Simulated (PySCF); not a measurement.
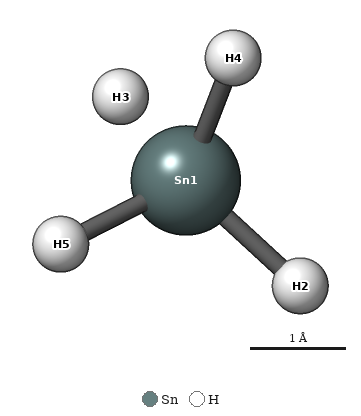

*The structure (ball-and-stick view, seen at an oblique angle; atoms are numbered from 1 in the order of the input). Sticks mark near contacts.*

Bond lengths as drawn: H–Sn 1.64 Å.

# Single-point calculation, with input and output: SnH4

SnH4, computed with BCCD(T)/STO-3G, RHF (PySCF 2.14.0).

A bond length was changed on purpose from its optimised value.

## What the program printed
```
converged SCF energy = -5965.39441712359
E(CCSD) = -5965.535172690281  E_corr = -0.1407555666898944
BCCD loop starts.

******** <class 'pyscf.cc.ccsd.CCSD'> ********
CC2 = 0
CCSD nocc = 9, nmo = 13
frozen orbitals 18
max_cycle = 50
direct = 0
conv_tol = 1e-07
conv_tol_normt = 1e-05
diis_space = 6
diis_start_cycle = 0
diis_start_energy_diff = 1e+09
Init E_corr(CCSD) = -0.1360435221327
cycle = 1  E_corr(CCSD) = -0.150725376383716  dE = -0.0146818543  norm(t1,t2) = 0.142879
cycle = 2  E_corr(CCSD) = -0.146673498875005  dE = 0.00405187751  norm(t1,t2) = 0.0321156
cycle = 3  E_corr(CCSD) = -0.147283373046994  dE = -0.000609874172  norm(t1,t2) = 0.00932167
cycle = 4  E_corr(CCSD) = -0.147141513625755  dE = 0.000141859421  norm(t1,t2) = 0.000815265
cycle = 5  E_corr(CCSD) = -0.14710560612807  dE = 3.59074977e-05  norm(t1,t2) = 0.000187636
cycle = 6  E_corr(CCSD) = -0.147093739356084  dE = 1.1866772e-05  norm(t1,t2) = 5.00003e-05
cycle = 7  E_corr(CCSD) = -0.147093568342401  dE = 1.71013683e-07  norm(t1,t2) = 1.58692e-05
cycle = 8  E_corr(CCSD) = -0.147093165407309  dE = 4.02935091e-07  norm(t1,t2) = 6.65725e-06
cycle = 9  E_corr(CCSD) = -0.147093079773055  dE = 8.56342547e-08  norm(t1,t2) = 1.2543e-06
CCSD converged
E(CCSD) = -5965.535185787336  E_corr = -0.1470930797730545
BCC iter:    0  E:   -5965.535185787336  dE:   -1.310e-05  |t1|:    4.199e-02

******** <class 'pyscf.cc.ccsd.CCSD'> ********
CC2 = 0
CCSD nocc = 9, nmo = 13
frozen orbitals 18
max_cycle = 50
direct = 0
conv_tol = 1e-07
conv_tol_normt = 1e-05
diis_space = 6
diis_start_cycle = 0
diis_start_energy_diff = 1e+09
Init E_corr(CCSD) = -0.145414182210886
cycle = 1  E_corr(CCSD) = -0.141621024053113  dE = 0.00379315816  norm(t1,t2) = 0.0500601
cycle = 2  E_corr(CCSD) = -0.143403191112504  dE = -0.00178216706  norm(t1,t2) = 0.0124742
cycle = 3  E_corr(CCSD) = -0.143336800169391  dE = 6.63909431e-05  norm(t1,t2) = 0.00339263
cycle = 4  E_corr(CCSD) = -0.143531287036154  dE = -0.000194486867  norm(t1,t2) = 0.000753591
cycle = 5  E_corr(CCSD) = -0.143538596811934  dE = -7.30977578e-06  norm(t1,t2) = 5.59017e-05
cycle = 6  E_corr(CCSD) = -0.143539075065617  dE = -4.78253683e-07  norm(t1,t2) = 1.1392e-05
cycle = 7  E_corr(CCSD) = -0.143539615140019  dE = -5.40074402e-07  norm(t1,t2) = 4.71514e-06
cycle = 8  E_corr(CCSD) = -0.143539752148528  dE = -1.37008509e-07  norm(t1,t2) = 1.74596e-06
cycle = 9  E_corr(CCSD) = -0.143539811966912  dE = -5.98183847e-08  norm(t1,t2) = 4.84112e-07
CCSD converged
E(CCSD) = -5965.53519036625  E_corr = -0.1435398119669124
BCC iter:    1  E:   -5965.535190366250  dE:   -4.579e-06  |t1|:    2.283e-04

******** <class 'pyscf.cc.ccsd.CCSD'> ********
CC2 = 0
CCSD nocc = 9, nmo = 13
frozen orbitals 18
max_cycle = 50
direct = 0
conv_tol = 1e-07
conv_tol_normt = 1e-05
diis_space = 6
diis_start_cycle = 0
diis_start_energy_diff = 1e+09
Init E_corr(CCSD) = -0.143539218449158
cycle = 1  E_corr(CCSD) = -0.143547520109884  dE = -8.30166073e-06  norm(t1,t2) = 0.000219605
cycle = 2  E_corr(CCSD) = -0.143542608401798  dE = 4.91170809e-06  norm(t1,t2) = 5.02552e-05
cycle = 3  E_corr(CCSD) = -0.14354327983239  dE = -6.71430592e-07  norm(t1,t2) = 1.45721e-05
cycle = 4  E_corr(CCSD) = -0.143543055239497  dE = 2.24592892e-07  norm(t1,t2) = 4.7672e-06
cycle = 5  E_corr(CCSD) = -0.143543069146545  dE = -1.3907048e-08  norm(t1,t2) = 8.84702e-07
CCSD converged
E(CCSD) = -5965.535190435257  E_corr = -0.1435430691465454
BCC iter:    2  E:   -5965.535190435257  dE:   -6.901e-08  |t1|:    1.032e-05

******** <class 'pyscf.cc.ccsd.CCSD'> ********
CC2 = 0
CCSD nocc = 9, nmo = 13
frozen orbitals 18
max_cycle = 50
direct = 0
conv_tol = 1e-07
conv_tol_normt = 1e-05
diis_space = 6
diis_start_cycle = 0
diis_start_energy_diff = 1e+09
Init E_corr(CCSD) = -0.143543161842185
cycle = 1  E_corr(CCSD) = -0.143543200002504  dE = -3.81603192e-08  norm(t1,t2) = 8.49502e-06
CCSD converged
E(CCSD) = -5965.535190418501  E_corr = -0.1435432000025042
BCC iter:    3  E:   -5965.535190418501  dE:    1.676e-08  |t1|:    2.006e-06
CCSD(T) correction = -0.00167003516993393
Final energy -5965.536860453671
```

The run was set up as follows.

## Input (job.py)
```python
from pyscf import gto, cc
from pyscf.cc.bccd import bccd_kernel_

molecule = gto.Mole()
molecule.atom = '''
Sn      -1.234371      -0.009022       0.443045
H       -1.221391      -0.027262       2.081745
H        1.540690       0.010760      -0.554870
H       -2.013121       1.333288      -0.083615
H       -2.005331      -1.342932      -0.112215
'''
molecule.basis = 'sto-3g'
molecule.verbose = 3
molecule.max_memory = 1860
molecule.build()

mf = molecule.RHF()
mf.conv_tol = 1e-10
mf.kernel()
if not mf.converged:
    mf = mf.newton().run(mf.mo_coeff, mf.mo_occ)

mycc = cc.CCSD(mf, frozen=18).run()
mycc = bccd_kernel_(mycc, diis=True)
e_t = mycc.ccsd_t()
e_final = mycc.e_tot + e_t
print('Final energy', e_final)
```

Run as:
```bash
OMP_NUM_THREADS=1 python job.py
```

## Results in brief

```csv
quantity,value
outcome,converged
total energy,−5965.536860 hartree
SCF energy,−5965.394417 hartree
correlation energy,−0.142443 hartree
(T) correction,−0.001670 hartree
basis functions,31
hardware,"1 thread of Arm Neoverse V1, 24 GiB of memory available, shared host"
wall time,1.2 s
peak memory,0.12 GiB
```

Also noted for this run: no relativistic term for heavy atoms.
